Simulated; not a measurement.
Molecular dynamics of CH6O3Si (part 1 of 5)

System: CH6O3Si.
Method: RKS PBE0-D4/def2-SVP.

It belongs to a series of runs on one base structure; here: dynamics from the highest image of the converged band. Figures and captions count atoms from 1; the log counts them from 0 in places.

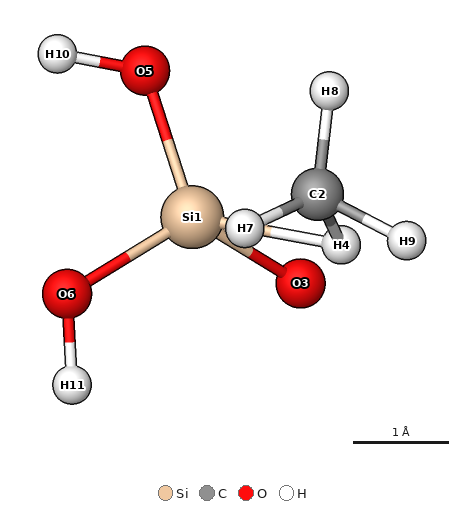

*The starting structure (ball-and-stick view, seen at a tilt; atoms are numbered from 1 in the order of the input).*

Bond lengths as drawn: C–H 1.10 to 1.32 Å, H–O 0.96 Å, H–Si 1.67 Å and O–Si 1.57 to 1.65 Å.

## The input
```yaml
crystal:
  periodic: [false, false, false]
  atoms:
    - { symbol: Si, position_ang: [-0.488296, -0.667293, 0.099439] }
    - { symbol: C, position_ang: [0.852679, 0.844747, -0.616399] }
    - { symbol: O, position_ang: [0.21485, -1.743046, -0.800209] }
    - { symbol: H, position_ang: [0.792119, -0.428739, -0.945878] }
    - { symbol: O, position_ang: [-1.93293, 0.024524, -0.231905] }
    - { symbol: O, position_ang: [-0.360078, -0.647528, 1.741834] }
    - { symbol: H, position_ang: [1.029739, 1.225271, 0.400657] }
    - { symbol: H, position_ang: [0.197296, 1.517349, -1.183376] }
    - { symbol: H, position_ang: [1.845573, 0.824929, -1.097733] }
    - { symbol: H, position_ang: [-2.451531, 0.298322, 0.531179] }
    - { symbol: H, position_ang: [0.300479, -1.248535, 2.102394] }
basis:
  gaussian: { orbitals: def2-SVP }
hamiltonian:
  xc: pbe0
  dispersion: d4
md:
  timestep: 0.5
  n_steps: 200
  ensemble: nve
  temperature: 300.0
  initial_velocities: maxwell_boltzmann
  seed: 11952
```

Hardware: 2 threads of Arm Neoverse V1, 24 GiB of memory available, shared host.

Run as:
```bash
dft run input.yaml --threads 2 --pin off --max-ram 3072MiB --backend cpu --events-out ev --progress --plain --runs-dir out
```

## The program's output
```
Engine: dft, aarch64-unknown-linux-gnu
Functional definition: PBE0
  parameter a = 0.25
  parameter kappa = 0.804
  parameter beta = 0.06672455060314922
  exchange = (1 - a)*pbe_x(kappa = kappa, mu = beta*pi^2/3) + a*exact_x
  correlation = pbe_c(beta = beta)
1085 factors; integrals over basis functions are off by at most 3.5e-4 eV
mean field evaluation 1: about -15123.7702 eV, gradient 8.1e1 eV
mean field evaluation 2: about -15109.0045 eV, gradient 1.2e2 eV
mean field evaluation 4: about -15135.6832 eV, gradient 4.2e0 eV
mean field evaluation 8: about -15135.7219 eV, gradient 2.8e-1 eV
mean field evaluation 16: about -15135.7220 eV, gradient 3.4e-5 eV
mean field -15135.72203478 eV, -556.2275254172 hartree, gradient 3.4e-5 eV, S^2 0.000000; 0 other end points of the search recorded, 0 dependent functions left out
the calculation of the forces begins
reference -15135.72205884 eV, -556.2275263013 hartree; 25, 25 occupied and 79, 79 virtual orbitals, 1085 factors
md step     0: t =     0.00 fs  T =   300.0 K  F+E_penalty+E_count = -15135.89698896 eV  E_kin = 0.349002 eV  conserved = -15135.54798696 eV  (26 SCF iters)
these checks for a lower state are left out or cut short: starts, cluster_reference, orbital_swaps, neighbouring_geometries, increment
1085 factors; integrals over basis functions are off by at most 3.5e-4 eV
mean field -15135.71692584 eV, -556.2273376673 hartree, gradient 6.1e-5 eV, S^2 0.000000; 0 other end points of the search recorded, 0 dependent functions left out
the calculation of the forces begins
reference -15135.71694987 eV, -556.2273385503 hartree; 25, 25 occupied and 79, 79 virtual orbitals, 1085 factors
md step     1: t =     0.50 fs  T =   295.7 K  F+E_penalty+E_count = -15135.89187398 eV  E_kin = 0.343982 eV  conserved = -15135.54789195 eV  (25 SCF iters)
[... from here on the SCF iterations and repeated set-up lines of each step are left out, up to the last step ...]
md step     2: t =     1.00 fs  T =   284.7 K  F+E_penalty+E_count = -15135.87884554 eV  E_kin = 0.331183 eV  conserved = -15135.54766287 eV  (25 SCF iters)
md step     3: t =     1.50 fs  T =   270.0 K  F+E_penalty+E_count = -15135.86143321 eV  E_kin = 0.314054 eV  conserved = -15135.54737964 eV  (25 SCF iters)
md step     4: t =     2.00 fs  T =   255.2 K  F+E_penalty+E_count = -15135.84400749 eV  E_kin = 0.296863 eV  conserved = -15135.54714428 eV  (26 SCF iters)
md step     5: t =     2.50 fs  T =   243.4 K  F+E_penalty+E_count = -15135.83022090 eV  E_kin = 0.283191 eV  conserved = -15135.54702950 eV  (26 SCF iters)
md step     6: t =     3.00 fs  T =   236.3 K  F+E_penalty+E_count = -15135.82189639 eV  E_kin = 0.274854 eV  conserved = -15135.54704201 eV  (26 SCF iters)
md step     7: t =     3.50 fs  T =   233.6 K  F+E_penalty+E_count = -15135.81891473 eV  E_kin = 0.271791 eV  conserved = -15135.54712377 eV  (26 SCF iters)
md step     8: t =     4.00 fs  T =   234.6 K  F+E_penalty+E_count = -15135.82008526 eV  E_kin = 0.272897 eV  conserved = -15135.54718871 eV  (26 SCF iters)
md step     9: t =     4.50 fs  T =   238.4 K  F+E_penalty+E_count = -15135.82445527 eV  E_kin = 0.277288 eV  conserved = -15135.54716742 eV  (26 SCF iters)
md step    10: t =     5.00 fs  T =   245.3 K  F+E_penalty+E_count = -15135.83238290 eV  E_kin = 0.285350 eV  conserved = -15135.54703327 eV  (26 SCF iters)
md step    11: t =     5.50 fs  T =   257.2 K  F+E_penalty+E_count = -15135.84597286 eV  E_kin = 0.299173 eV  conserved = -15135.54680021 eV  (26 SCF iters)
md step    12: t =     6.00 fs  T =   277.1 K  F+E_penalty+E_count = -15135.86888932 eV  E_kin = 0.322386 eV  conserved = -15135.54650370 eV  (26 SCF iters)
md step    13: t =     6.50 fs  T =   309.2 K  F+E_penalty+E_count = -15135.90582936 eV  E_kin = 0.359649 eV  conserved = -15135.54618060 eV  (26 SCF iters)
md step    14: t =     7.00 fs  T =   357.7 K  F+E_penalty+E_count = -15135.96197180 eV  E_kin = 0.416114 eV  conserved = -15135.54585812 eV  (26 SCF iters)
md step    15: t =     7.50 fs  T =   427.2 K  F+E_penalty+E_count = -15136.04257402 eV  E_kin = 0.497011 eV  conserved = -15135.54556284 eV  (26 SCF iters, 3 dispersion substeps)
md step    16: t =     8.00 fs  T =   522.0 K  F+E_penalty+E_count = -15136.15261915 eV  E_kin = 0.607271 eV  conserved = -15135.54534807 eV  (26 SCF iters, 3 dispersion substeps)
md step    17: t =     8.50 fs  T =   645.3 K  F+E_penalty+E_count = -15136.29610754 eV  E_kin = 0.750758 eV  conserved = -15135.54534983 eV  (26 SCF iters, 3 dispersion substeps)
md step    18: t =     9.00 fs  T =   798.0 K  F+E_penalty+E_count = -15136.47416678 eV  E_kin = 0.928316 eV  conserved = -15135.54585087 eV  (26 SCF iters, 3 dispersion substeps)
md step    19: t =     9.50 fs  T =   974.6 K  F+E_penalty+E_count = -15136.68109412 eV  E_kin = 1.133812 eV  conserved = -15135.54728182 eV  (26 SCF iters, 3 dispersion substeps)
md step    20: t =    10.00 fs  T =  1159.2 K  F+E_penalty+E_count = -15136.89854813 eV  E_kin = 1.348571 eV  conserved = -15135.54997719 eV  (26 SCF iters, 3 dispersion substeps)
md step    21: t =    10.50 fs  T =  1322.4 K  F+E_penalty+E_count = -15137.09179556 eV  E_kin = 1.538389 eV  conserved = -15135.55340639 eV  (26 SCF iters, 3 dispersion substeps)
md step    22: t =    11.00 fs  T =  1430.3 K  F+E_penalty+E_count = -15137.21904500 eV  E_kin = 1.663932 eV  conserved = -15135.55511265 eV  (25 SCF iters, 3 dispersion substeps)
md step    23: t =    11.50 fs  T =  1474.2 K  F+E_penalty+E_count = -15137.26658211 eV  E_kin = 1.714952 eV  conserved = -15135.55162984 eV  (25 SCF iters, 3 dispersion substeps)
md step    24: t =    12.00 fs  T =  1501.4 K  F+E_penalty+E_count = -15137.29109489 eV  E_kin = 1.746630 eV  conserved = -15135.54446479 eV  (25 SCF iters, 3 dispersion substeps)
md step    25: t =    12.50 fs  T =  1588.3 K  F+E_penalty+E_count = -15137.39056736 eV  E_kin = 1.847705 eV  conserved = -15135.54286255 eV  (24 SCF iters, 3 dispersion substeps)
md step    26: t =    13.00 fs  T =  1748.6 K  F+E_penalty+E_count = -15137.58426351 eV  E_kin = 2.034224 eV  conserved = -15135.55003948 eV  (24 SCF iters, 3 dispersion substeps)
md step    27: t =    13.50 fs  T =  1905.7 K  F+E_penalty+E_count = -15137.77400568 eV  E_kin = 2.217029 eV  conserved = -15135.55697690 eV  (24 SCF iters, 3 dispersion substeps)
md step    28: t =    14.00 fs  T =  1979.2 K  F+E_penalty+E_count = -15137.86031055 eV  E_kin = 2.302467 eV  conserved = -15135.55784391 eV  (25 SCF iters, 3 dispersion substeps)
md step    29: t =    14.50 fs  T =  1952.5 K  F+E_penalty+E_count = -15137.82617958 eV  E_kin = 2.271372 eV  conserved = -15135.55480764 eV  (25 SCF iters, 3 dispersion substeps)
md step    30: t =    15.00 fs  T =  1858.6 K  F+E_penalty+E_count = -15137.71340998 eV  E_kin = 2.162171 eV  conserved = -15135.55123915 eV  (25 SCF iters, 3 dispersion substeps)
md step    31: t =    15.50 fs  T =  1742.0 K  F+E_penalty+E_count = -15137.57513746 eV  E_kin = 2.026547 eV  conserved = -15135.54859050 eV  (25 SCF iters, 3 dispersion substeps)
md step    32: t =    16.00 fs  T =  1638.1 K  F+E_penalty+E_count = -15137.45258821 eV  E_kin = 1.905611 eV  conserved = -15135.54697677 eV  (25 SCF iters, 3 dispersion substeps)
md step    33: t =    16.50 fs  T =  1569.2 K  F+E_penalty+E_count = -15137.37167341 eV  E_kin = 1.825553 eV  conserved = -15135.54612070 eV  (25 SCF iters, 3 dispersion substeps)
md step    34: t =    17.00 fs  T =  1547.8 K  F+E_penalty+E_count = -15137.34637213 eV  E_kin = 1.800579 eV  conserved = -15135.54579343 eV  (25 SCF iters, 3 dispersion substeps)
md step    35: t =    17.50 fs  T =  1578.2 K  F+E_penalty+E_count = -15137.38193845 eV  E_kin = 1.835980 eV  conserved = -15135.54595798 eV  (25 SCF iters, 3 dispersion substeps)
md step    36: t =    18.00 fs  T =  1657.8 K  F+E_penalty+E_count = -15137.47537046 eV  E_kin = 1.928559 eV  conserved = -15135.54681172 eV  (25 SCF iters, 3 dispersion substeps)
md step    37: t =    18.50 fs  T =  1773.9 K  F+E_penalty+E_count = -15137.61244338 eV  E_kin = 2.063679 eV  conserved = -15135.54876397 eV  (25 SCF iters, 3 dispersion substeps)
md step    38: t =    19.00 fs  T =  1899.5 K  F+E_penalty+E_count = -15137.76197863 eV  E_kin = 2.209732 eV  conserved = -15135.55224683 eV  (25 SCF iters, 3 dispersion substeps)
md step    39: t =    19.50 fs  T =  1989.0 K  F+E_penalty+E_count = -15137.87091007 eV  E_kin = 2.313882 eV  conserved = -15135.55702806 eV  (25 SCF iters, 3 dispersion substeps)
md step    40: t =    20.00 fs  T =  1986.1 K  F+E_penalty+E_count = -15137.87120390 eV  E_kin = 2.310527 eV  conserved = -15135.56067655 eV  (26 SCF iters, 3 dispersion substeps)
md step    41: t =    20.50 fs  T =  1858.5 K  F+E_penalty+E_count = -15137.71979464 eV  E_kin = 2.162045 eV  conserved = -15135.55774988 eV  (26 SCF iters, 3 dispersion substeps)
md step    42: t =    21.00 fs  T =  1656.9 K  F+E_penalty+E_count = -15137.47366090 eV  E_kin = 1.927526 eV  conserved = -15135.54613453 eV  (24 SCF iters, 3 dispersion substeps)
md step    43: t =    21.50 fs  T =  1516.6 K  F+E_penalty+E_count = -15137.30243652 eV  E_kin = 1.764372 eV  conserved = -15135.53806496 eV  (25 SCF iters, 3 dispersion substeps)
md step    44: t =    22.00 fs  T =  1522.2 K  F+E_penalty+E_count = -15137.31620626 eV  E_kin = 1.770894 eV  conserved = -15135.54531236 eV  (28 SCF iters, 3 dispersion substeps)
md step    45: t =    22.50 fs  T =  1599.5 K  F+E_penalty+E_count = -15137.41727478 eV  E_kin = 1.860724 eV  conserved = -15135.55655083 eV  (27 SCF iters, 3 dispersion substeps)
md step    46: t =    23.00 fs  T =  1618.0 K  F+E_penalty+E_count = -15137.44165075 eV  E_kin = 1.882267 eV  conserved = -15135.55938340 eV  (30 SCF iters, 3 dispersion substeps)
md step    47: t =    23.50 fs  T =  1527.9 K  F+E_penalty+E_count = -15137.33320455 eV  E_kin = 1.777463 eV  conserved = -15135.55574193 eV  (29 SCF iters, 3 dispersion substeps)
md step    48: t =    24.00 fs  T =  1360.9 K  F+E_penalty+E_count = -15137.13426362 eV  E_kin = 1.583229 eV  conserved = -15135.55103431 eV  (29 SCF iters, 3 dispersion substeps)
md step    49: t =    24.50 fs  T =  1172.3 K  F+E_penalty+E_count = -15136.91139800 eV  E_kin = 1.363746 eV  conserved = -15135.54765223 eV  (29 SCF iters, 3 dispersion substeps)
md step    50: t =    25.00 fs  T =  1005.9 K  F+E_penalty+E_count = -15136.71600511 eV  E_kin = 1.170247 eV  conserved = -15135.54575815 eV  (30 SCF iters, 3 dispersion substeps)
md step    51: t =    25.50 fs  T =   888.3 K  F+E_penalty+E_count = -15136.57825381 eV  E_kin = 1.033369 eV  conserved = -15135.54488501 eV  (30 SCF iters, 3 dispersion substeps)
md step    52: t =    26.00 fs  T =   831.9 K  F+E_penalty+E_count = -15136.51241958 eV  E_kin = 0.967740 eV  conserved = -15135.54467949 eV  (30 SCF iters, 3 dispersion substeps)
md step    53: t =    26.50 fs  T =   839.4 K  F+E_penalty+E_count = -15136.52167550 eV  E_kin = 0.976557 eV  conserved = -15135.54511883 eV  (30 SCF iters, 3 dispersion substeps)
md step    54: t =    27.00 fs  T =   904.2 K  F+E_penalty+E_count = -15136.59839488 eV  E_kin = 1.051869 eV  conserved = -15135.54652540 eV  (29 SCF iters, 3 dispersion substeps)
md step    55: t =    27.50 fs  T =  1005.9 K  F+E_penalty+E_count = -15136.71966271 eV  E_kin = 1.170227 eV  conserved = -15135.54943569 eV  (29 SCF iters, 3 dispersion substeps)
md step    56: t =    28.00 fs  T =  1105.8 K  F+E_penalty+E_count = -15136.84053902 eV  E_kin = 1.286445 eV  conserved = -15135.55409353 eV  (29 SCF iters, 3 dispersion substeps)
md step    57: t =    28.50 fs  T =  1147.3 K  F+E_penalty+E_count = -15136.89379365 eV  E_kin = 1.334740 eV  conserved = -15135.55905336 eV  (29 SCF iters, 3 dispersion substeps)
md step    58: t =    29.00 fs  T =  1081.2 K  F+E_penalty+E_count = -15136.81704088 eV  E_kin = 1.257759 eV  conserved = -15135.55928175 eV  (29 SCF iters, 3 dispersion substeps)
md step    59: t =    29.50 fs  T =   927.0 K  F+E_penalty+E_count = -15136.62768618 eV  E_kin = 1.078391 eV  conserved = -15135.54929484 eV  (29 SCF iters, 3 dispersion substeps)
md step    60: t =    30.00 fs  T =   814.7 K  F+E_penalty+E_count = -15136.48468123 eV  E_kin = 0.947780 eV  conserved = -15135.53690076 eV  (27 SCF iters, 3 dispersion substeps)
md step    61: t =    30.50 fs  T =   878.5 K  F+E_penalty+E_count = -15136.56216219 eV  E_kin = 1.022020 eV  conserved = -15135.54014248 eV  (29 SCF iters, 3 dispersion substeps)
md step    62: t =    31.00 fs  T =  1084.6 K  F+E_penalty+E_count = -15136.81572405 eV  E_kin = 1.261749 eV  conserved = -15135.55397531 eV  (29 SCF iters, 3 dispersion substeps)
md step    63: t =    31.50 fs  T =  1276.5 K  F+E_penalty+E_count = -15137.04551094 eV  E_kin = 1.484959 eV  conserved = -15135.56055207 eV  (29 SCF iters, 3 dispersion substeps)
md step    64: t =    32.00 fs  T =  1357.1 K  F+E_penalty+E_count = -15137.13687317 eV  E_kin = 1.578813 eV  conserved = -15135.55805997 eV  (29 SCF iters, 3 dispersion substeps)
md step    65: t =    32.50 fs  T =  1337.1 K  F+E_penalty+E_count = -15137.10841764 eV  E_kin = 1.555546 eV  conserved = -15135.55287151 eV  (29 SCF iters, 3 dispersion substeps)
md step    66: t =    33.00 fs  T =  1273.3 K  F+E_penalty+E_count = -15137.02992765 eV  E_kin = 1.481259 eV  conserved = -15135.54866826 eV  (30 SCF iters, 3 dispersion substeps)
md step    67: t =    33.50 fs  T =  1218.7 K  F+E_penalty+E_count = -15136.96384806 eV  E_kin = 1.417735 eV  conserved = -15135.54611257 eV  (30 SCF iters, 3 dispersion substeps)
md step    68: t =    34.00 fs  T =  1208.1 K  F+E_penalty+E_count = -15136.95026980 eV  E_kin = 1.405424 eV  conserved = -15135.54484628 eV  (29 SCF iters, 3 dispersion substeps)
md step    69: t =    34.50 fs  T =  1259.5 K  F+E_penalty+E_count = -15137.00970441 eV  E_kin = 1.465190 eV  conserved = -15135.54451433 eV  (29 SCF iters, 3 dispersion substeps)
md step    70: t =    35.00 fs  T =  1377.5 K  F+E_penalty+E_count = -15137.14753612 eV  E_kin = 1.602499 eV  conserved = -15135.54503730 eV  (29 SCF iters, 3 dispersion substeps)
md step    71: t =    35.50 fs  T =  1554.5 K  F+E_penalty+E_count = -15137.35507015 eV  E_kin = 1.808452 eV  conserved = -15135.54661858 eV  (29 SCF iters, 3 dispersion substeps)
md step    72: t =    36.00 fs  T =  1768.2 K  F+E_penalty+E_count = -15137.60671518 eV  E_kin = 2.057067 eV  conserved = -15135.54964842 eV  (28 SCF iters, 3 dispersion substeps)
md step    73: t =    36.50 fs  T =  1977.8 K  F+E_penalty+E_count = -15137.85516751 eV  E_kin = 2.300849 eV  conserved = -15135.55431852 eV  (28 SCF iters, 3 dispersion substeps)
md step    74: t =    37.00 fs  T =  2124.7 K  F+E_penalty+E_count = -15138.03123010 eV  E_kin = 2.471734 eV  conserved = -15135.55949588 eV  (28 SCF iters, 3 dispersion substeps)
md step    75: t =    37.50 fs  T =  2152.8 K  F+E_penalty+E_count = -15138.06536565 eV  E_kin = 2.504419 eV  conserved = -15135.56094667 eV  (27 SCF iters, 3 dispersion substeps)
md step    76: t =    38.00 fs  T =  2061.9 K  F+E_penalty+E_count = -15137.95175070 eV  E_kin = 2.398660 eV  conserved = -15135.55309101 eV  (27 SCF iters, 3 dispersion substeps)
md step    77: t =    38.50 fs  T =  1955.7 K  F+E_penalty+E_count = -15137.81576028 eV  E_kin = 2.275121 eV  conserved = -15135.54063974 eV  (28 SCF iters, 3 dispersion substeps)
md step    78: t =    39.00 fs  T =  1969.0 K  F+E_penalty+E_count = -15137.83126557 eV  E_kin = 2.290571 eV  conserved = -15135.54069441 eV  (27 SCF iters, 3 dispersion substeps)
md step    79: t =    39.50 fs  T =  2101.6 K  F+E_penalty+E_count = -15137.99811236 eV  E_kin = 2.444891 eV  conserved = -15135.55322122 eV  (27 SCF iters, 3 dispersion substeps)
md step    80: t =    40.00 fs  T =  2219.1 K  F+E_penalty+E_count = -15138.14269966 eV  E_kin = 2.581530 eV  conserved = -15135.56116974 eV  (27 SCF iters, 3 dispersion substeps)
md step    81: t =    40.50 fs  T =  2217.6 K  F+E_penalty+E_count = -15138.13969935 eV  E_kin = 2.579767 eV  conserved = -15135.55993266 eV  (28 SCF iters, 3 dispersion substeps)
md step    82: t =    41.00 fs  T =  2095.5 K  F+E_penalty+E_count = -15137.99280255 eV  E_kin = 2.437722 eV  conserved = -15135.55508035 eV  (26 SCF iters, 3 dispersion substeps)
md step    83: t =    41.50 fs  T =  1905.2 K  F+E_penalty+E_count = -15137.76715584 eV  E_kin = 2.216410 eV  conserved = -15135.55074621 eV  (25 SCF iters, 3 dispersion substeps)
md step    84: t =    42.00 fs  T =  1701.2 K  F+E_penalty+E_count = -15137.52697639 eV  E_kin = 1.979038 eV  conserved = -15135.54793801 eV  (25 SCF iters, 3 dispersion substeps)
md step    85: t =    42.50 fs  T =  1521.3 K  F+E_penalty+E_count = -15137.31612131 eV  E_kin = 1.769753 eV  conserved = -15135.54636858 eV  (26 SCF iters, 3 dispersion substeps)
md step    86: t =    43.00 fs  T =  1387.6 K  F+E_penalty+E_count = -15137.15989819 eV  E_kin = 1.614292 eV  conserved = -15135.54560668 eV  (25 SCF iters, 3 dispersion substeps)
md step    87: t =    43.50 fs  T =  1311.1 K  F+E_penalty+E_count = -15137.07066673 eV  E_kin = 1.525232 eV  conserved = -15135.54543520 eV  (25 SCF iters, 3 dispersion substeps)
md step    88: t =    44.00 fs  T =  1293.7 K  F+E_penalty+E_count = -15137.05092272 eV  E_kin = 1.505028 eV  conserved = -15135.54589423 eV  (25 SCF iters, 3 dispersion substeps)
md step    89: t =    44.50 fs  T =  1328.5 K  F+E_penalty+E_count = -15137.09274031 eV  E_kin = 1.545522 eV  conserved = -15135.54721786 eV  (25 SCF iters, 3 dispersion substeps)
md step    90: t =    45.00 fs  T =  1396.7 K  F+E_penalty+E_count = -15137.17449952 eV  E_kin = 1.624817 eV  conserved = -15135.54968245 eV  (25 SCF iters, 3 dispersion substeps)
md step    91: t =    45.50 fs  T =  1465.0 K  F+E_penalty+E_count = -15137.25753934 eV  E_kin = 1.704282 eV  conserved = -15135.55325731 eV  (24 SCF iters, 3 dispersion substeps)
md step    92: t =    46.00 fs  T =  1488.5 K  F+E_penalty+E_count = -15137.28855589 eV  E_kin = 1.731678 eV  conserved = -15135.55687745 eV  (25 SCF iters, 3 dispersion substeps)
md step    93: t =    46.50 fs  T =  1427.2 K  F+E_penalty+E_count = -15137.21804993 eV  E_kin = 1.660355 eV  conserved = -15135.55769541 eV  (25 SCF iters, 3 dispersion substeps)
md step    94: t =    47.00 fs  T =  1280.2 K  F+E_penalty+E_count = -15137.04186601 eV  E_kin = 1.489314 eV  conserved = -15135.55255188 eV  (25 SCF iters, 3 dispersion substeps)
md step    95: t =    47.50 fs  T =  1114.1 K  F+E_penalty+E_count = -15136.84001350 eV  E_kin = 1.296047 eV  conserved = -15135.54396632 eV  (24 SCF iters, 3 dispersion substeps)
md step    96: t =    48.00 fs  T =  1025.5 K  F+E_penalty+E_count = -15136.73434385 eV  E_kin = 1.192972 eV  conserved = -15135.54137146 eV  (24 SCF iters, 3 dispersion substeps)
md step    97: t =    48.50 fs  T =  1044.5 K  F+E_penalty+E_count = -15136.76235407 eV  E_kin = 1.215059 eV  conserved = -15135.54729516 eV  (25 SCF iters, 3 dispersion substeps)
md step    98: t =    49.00 fs  T =  1108.2 K  F+E_penalty+E_count = -15136.84255936 eV  E_kin = 1.289173 eV  conserved = -15135.55338640 eV  (25 SCF iters, 3 dispersion substeps)
md step    99: t =    49.50 fs  T =  1140.9 K  F+E_penalty+E_count = -15136.88180470 eV  E_kin = 1.327246 eV  conserved = -15135.55455882 eV  (25 SCF iters, 3 dispersion substeps)
md step   100: t =    50.00 fs  T =  1117.2 K  F+E_penalty+E_count = -15136.85214723 eV  E_kin = 1.299648 eV  conserved = -15135.55249902 eV  (25 SCF iters, 3 dispersion substeps)
md step   101: t =    50.50 fs  T =  1054.0 K  F+E_penalty+E_count = -15136.77604652 eV  E_kin = 1.226147 eV  conserved = -15135.54989924 eV  (26 SCF iters, 3 dispersion substeps)
md step   102: t =    51.00 fs  T =   980.8 K  F+E_penalty+E_count = -15136.68890457 eV  E_kin = 1.140982 eV  conserved = -15135.54792274 eV  (26 SCF iters, 3 dispersion substeps)
md step   103: t =    51.50 fs  T =   922.4 K  F+E_penalty+E_count = -15136.61976038 eV  E_kin = 1.073076 eV  conserved = -15135.54668453 eV  (26 SCF iters, 3 dispersion substeps)
```

The PBE0-D4/def2-SVP dynamics run behind this (11 atoms in its input) needed 8.5 min of wall time on 2 threads of Arm Neoverse V1. The machine was shared, and the program was a development build.
